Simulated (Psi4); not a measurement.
# SiHClF2 (SMILES F[SiH](F)Cl): PBE0/6-311+G(d,p)

Aim: the vertical singlet–triplet gap of SiHClF2 at PBE0/6-311+G**, from 2 runs. 

The calculation is run with Psi4 1.11.

1 further run of the same task is left out (set aside as unsound or not needed).

## Step 1: The molecule

The species is SiHClF2 (5 atoms), meant as a singlet with charge 0. SMILES: `F[SiH](F)Cl`. The shape is that of a PBE0-D4/def2-TZVP optimisation.

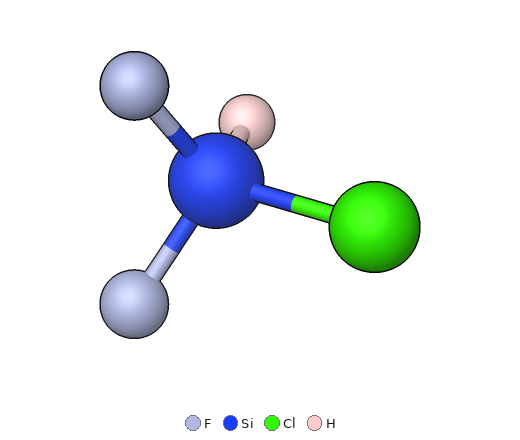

The structure, seen from a chosen angle (fluorine light blue, silicon blue, chlorine green, hydrogen pink).

## Step 2: Energy and gradient at PBE0/6-311+G(d,p)

calc.py reads:

```python
import psi4

psi4.set_memory('1600 MB')
psi4.set_num_threads(1)
psi4.core.set_output_file('clf2hsi.out', False)

mol = psi4.geometry("""
F
Si 1 1.576802
F 2 1.576808 1 107.62905
Cl 2 2.018086 1 109.00588 3 -118.09049
H 2 1.46471 1 109.81858 3 119.51064
symmetry c1
no_reorient
no_com
""")

psi4.set_options({
    'puream': True,
    'e_convergence': 1e-09,
    'd_convergence': 1e-08,
    'scf_type': 'pk',
    'dft_radial_points': 99,
    'dft_spherical_points': 590,
})

e_tot, wfn = psi4.gradient('pbe0/6-311+G**', return_wfn=True)
psi4.oeprop(wfn, 'DIPOLE', 'MULLIKEN_CHARGES', 'QUADRUPOLE', title='PBE0')
print('gradient / Eh bohr^-1')
print(e_tot.np.round(6))
print(f'energy = {wfn.energy():.10f} Eh')
```

Run with:

```bash
python calc.py
```

clf2hsi.out:

```text
[...]
  Running in c1 symmetry.
[...]
  Nuclear repulsion =  230.926474705941501
[...]
  Multiplicity = 1
[...]
  Nalpha       = 25
  Nbeta        = 25
[...]
    Number of basis functions: 110
[...]
   @RKS iter   1:  -949.66756857618907   -2.45571e-01   5.43371e-03 DIIS/ADIIS
[...]
   @RKS iter  10:  -949.76512754778480   -5.79803e-12   4.11369e-09 DIIS
[...]
    Orbital Energies [Eh]
    ---------------------
    Doubly Occupied:
       1A   -101.753391     2A    -66.363362     3A    -24.795060
       4A    -24.795054     5A     -9.564483     6A     -7.298887
       7A     -7.292763     8A     -7.292724     9A     -5.443404
      10A     -3.779604    11A     -3.778952    12A     -3.775448
      13A     -1.273486    14A     -1.254083    15A     -0.887319
      16A     -0.619269    17A     -0.546313    18A     -0.527688
      19A     -0.520311    20A     -0.483297    21A     -0.469310
      22A     -0.467476    23A     -0.409660    24A     -0.375724
      25A     -0.372074
[...]
  @RKS Final Energy:  -949.76512754778480
   => Energetics <=
    Nuclear Repulsion Energy =            230.9264747059415015
    One-Electron Energy =               -1775.5198729265923703
    Two-Electron Energy =                 647.8614398489299901
    DFT Exchange-Correlation Energy =     -53.0331691760639359
    Empirical Dispersion Energy =           0.0000000000000000
    VV10 Nonlocal Energy =                  0.0000000000000000
    Total Energy =                       -949.7651275477848003
[...]
  -Total Gradient:
     Atom            X                  Y                   Z
    ------   -----------------  -----------------  -----------------
       1        0.000355799951     0.000149053804     0.014390342599
       2       -0.002652225949    -0.012995377638    -0.009514956140
       3        0.000357783052     0.013758071560    -0.004213272867
       4        0.002107821092    -0.000848666669    -0.000619880174
       5       -0.000129554900    -0.000111378171    -0.000077558941
[...]
 Multipole Moments:
 ------------------------------------------------------------------------------------
     Multipole            Electronic (a.u.)      Nuclear  (a.u.)        Total (a.u.)
 ------------------------------------------------------------------------------------
 L = 1.  Multiply by 2.5417464519 to convert [e a0] to [Debye]
 Dipole X            :         -1.2673004            1.6229803            0.3556799
 Dipole Y            :         -0.9381269            1.2956843            0.3575574
 Dipole Z            :         -0.6863658            0.9478695            0.2615037
 Magnitude           :                                                    0.5681018
 L = 2.  Multiply by 1.3450342976 to convert [e a0^2] to [Debye ang]
 Quadrupole XX       :       -148.8547887          123.5191897          -25.3355990
 Quadrupole XY       :         84.8893383          -84.1102802            0.7790580
[...]
  Mulliken Charges: (a.u.)
   Center  Symbol    Alpha    Beta     Spin     Total
       1     F     4.62742  4.62742  0.00000 -0.25485
       2    SI     6.63664  6.63664  0.00000  0.72671
       3     F     4.62743  4.62743  0.00000 -0.25486
       4    CL     8.57809  8.57809  0.00000 -0.15619
       5     H     0.53041  0.53041  0.00000 -0.06082
   Total alpha = 25.00000, Total beta = 25.00000, Total charge = -0.00000
```

The script printed:

```text
gradient / Eh bohr^-1
[[ 3.5600e-04  1.4900e-04  1.4390e-02]
 [-2.6520e-03 -1.2995e-02 -9.5150e-03]
 [ 3.5800e-04  1.3758e-02 -4.2130e-03]
 [ 2.1080e-03 -8.4900e-04 -6.2000e-04]
 [-1.3000e-04 -1.1100e-04 -7.8000e-05]]
energy = -949.7651275478 Eh
```

It took 20 s on 1 thread of AMD EPYC 7R43 (Zen 3), shared host; peak memory 0.52 GiB.

## Step 3: The triplet, same level

clf2hsi.xyz reads:

```xyz
5
ClF2HSi
F     -0.339600    -0.621400     1.420100
Si     0.095900    -0.000200     0.037800
F     -0.033500     1.566800     0.156500
Cl    -1.157500    -0.656000    -1.401500
H      1.484600    -0.363000    -0.254200
```

run.py reads:

```python
import psi4

psi4.set_memory('1600 MB')
psi4.set_num_threads(1)
psi4.core.set_output_file('clf2hsi.out', False)

with open('clf2hsi.xyz') as f:
    atoms = ''.join(f.readlines()[2:])
m = psi4.geometry('0 3\n' + atoms + 'symmetry c1')

options = {'basis': '6-311+G**', 'reference': 'uks', 'puream': True, 'e_convergence': 1e-09, 'd_convergence': 1e-08, 'scf_type': 'pk', 'dft_radial_points': 99, 'dft_spherical_points': 590, 'maxiter': 200}
psi4.set_options(options)

energy_value, wavefunction = psi4.gradient('pbe0', molecule=m, return_wfn=True)
print('gradient / Eh bohr^-1')
print(energy_value.np.round(6))
print(f'energy = {wavefunction.energy():.10f} Eh')
```

Run with:

```bash
python run.py
```

clf2hsi.out:

```text
[...]
  Running in c1 symmetry.
[...]
  Nuclear repulsion =  230.926516139271200
[...]
  Multiplicity = 3
[...]
  Nalpha       = 26
  Nbeta        = 24
[...]
    Number of basis functions: 110
[...]
   @UKS iter   1:  -949.29280237094872    1.29198e-01   6.12927e-03 DIIS/ADIIS
[...]
   @UKS iter  19:  -949.45488887038982   -7.61702e-12   5.73644e-09 DIIS
[...]
   @S^2 Observed:                2.004462722E+00
[...]
    Orbital Energies [Eh]
    ---------------------
    Alpha Occupied:
       1A   -101.847813     2A    -66.337482     3A    -24.796185
       4A    -24.796171     5A     -9.657929     6A     -7.400515
       7A     -7.386393     8A     -7.381014     9A     -5.425634
      10A     -3.761187    11A     -3.759294    12A     -3.757411
      13A     -1.275765    14A     -1.256233    15A     -0.978644
      16A     -0.639173    17A     -0.550176    18A     -0.549288
      19A     -0.541186    20A     -0.499832    21A     -0.489872
      22A     -0.475233    23A     -0.472305    24A     -0.443935
      25A     -0.440355    26A     -0.085983
    Alpha Virtual:
[...]
  @UKS Final Energy:  -949.45488887038982
   => Energetics <=
    Nuclear Repulsion Energy =            230.9265161392712002
    One-Electron Energy =               -1774.0400105041080678
    Two-Electron Energy =                 646.6459338425246415
    DFT Exchange-Correlation Energy =     -52.9873283480775825
    Empirical Dispersion Energy =           0.0000000000000000
    VV10 Nonlocal Energy =                  0.0000000000000000
    Total Energy =                       -949.4548888703898228
[...]
 Multipole Moments:
 ------------------------------------------------------------------------------------
     Multipole            Electronic (a.u.)      Nuclear  (a.u.)        Total (a.u.)
 ------------------------------------------------------------------------------------
 L = 1.  Multiply by 2.5417464519 to convert [e a0] to [Debye]
 Dipole X            :         -1.7553935            2.0211936            0.2658001
 Dipole Y            :          0.4757437           -0.7283346           -0.2525909
 Dipole Z            :          0.3983755           -0.7717668           -0.3733913
 Magnitude           :                                                    0.5233287
[...]
  -Total Gradient:
     Atom            X                  Y                   Z
    ------   -----------------  -----------------  -----------------
       1        0.002076110147     0.006425577034    -0.029685893860
       2       -0.039309366035    -0.021695080561    -0.047132854196
       3       -0.002855165211    -0.028825406909    -0.009302518391
       4        0.089210863211     0.041133982404     0.092869979624
       5       -0.049102957686     0.002993428183    -0.006687719276
[...]
```

Standard output:

```text
gradient / Eh bohr^-1
[[ 0.002076  0.006426 -0.029686]
 [-0.039309 -0.021695 -0.047133]
 [-0.002855 -0.028825 -0.009303]
 [ 0.089211  0.041134  0.09287 ]
 [-0.049103  0.002993 -0.006688]]
energy = -949.4548888704 Eh
```

Run time: 46 s. Hardware: 1 thread of AMD EPYC 7R43 (Zen 3), shared host; peak memory 0.53 GiB.

## Step 4: Outcome

At PBE0/6-311+G**:

| quantity | value |
| --- | --- |
| singlet: total energy | -949.76513 Eh |
| singlet: dipole moment | 1.44 D |
| singlet: HOMO energy | -10.12 eV |
| singlet: LUMO energy | 0.14 eV |
| singlet: HOMO–LUMO gap | 10.26 eV |
| singlet: largest force on an atom | 0.839 eV/Å |
| triplet: total energy | -949.45489 Eh |
| triplet: dipole moment | 1.33 D |
| triplet: HOMO energy (highest over α and β) | -2.34 eV |
| triplet: ⟨S²⟩ | 2.004 |
| triplet: largest force on an atom | 6.952 eV/Å |
| vertical energy of the triplet above the singlet | 8.442 eV |

At this shape the triplet lies 8.44 eV (815 kJ/mol) above the singlet. The largest force (singlet) is 0.84 eV/Å: the shape isn't a stationary point for this species at this level.
